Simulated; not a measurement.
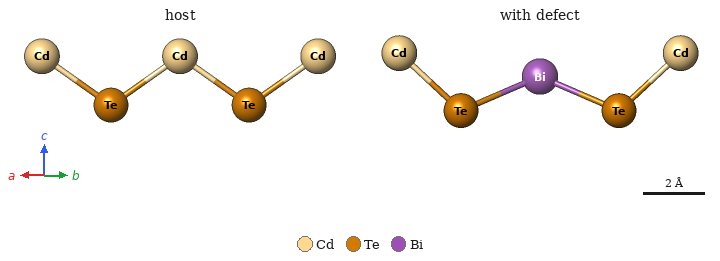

Left: perfect CdTe. Right: the same region with one point defect, after relaxing the atoms in a supercell of 64 sites. A ball-and-stick model of the atoms within 4.6 Å of one point, in a slice 3.4 Å thick across the line of sight, seen along [110].

Theory: DFT, PBEsol, PAW, plane waves. (plane-wave cutoff 420 eV; k-point mesh 1 × 1 × 1; mesh shifted by (0.25, 0.25, 0.25); collinear spin) Fermi-Dirac smearing of 0.01 eV. A uniform background neutralises the charged cell. The axes drawn are those of the host's conventional cell.

> Which defect is it?

A cadmium atom is replaced by bismuth.

The charge state of the cell is −1.

> How does the lattice respond?

In the host the Cd atom has 4 Te at 2.81 Å; the Bi atom ends with 4 Te at 3.04 to 3.58 Å. Of the host's atoms, a tellurium atom moves furthest from its site, by 0.41 Å. The Bi atom itself moves 1.18 Å from where it was put. The cell ends without a net magnetic moment.

Limits of the set-up: the cell is charged, on a uniform background, and energies carry no finite-size correction.

The PBEsol relaxation behind this (64 atoms in its input) took 46 s of wall time on one NVIDIA GB300 GPU, with 8 threads of Arm Neoverse V2. Launch command: `dft run in.yaml --threads 8 --pin off --max-ram 118750MiB --runs-dir r --events-out ev --progress --plain --backend cuda --devices 0,`. The machine was shared, so the time is rough. The program was a development build.
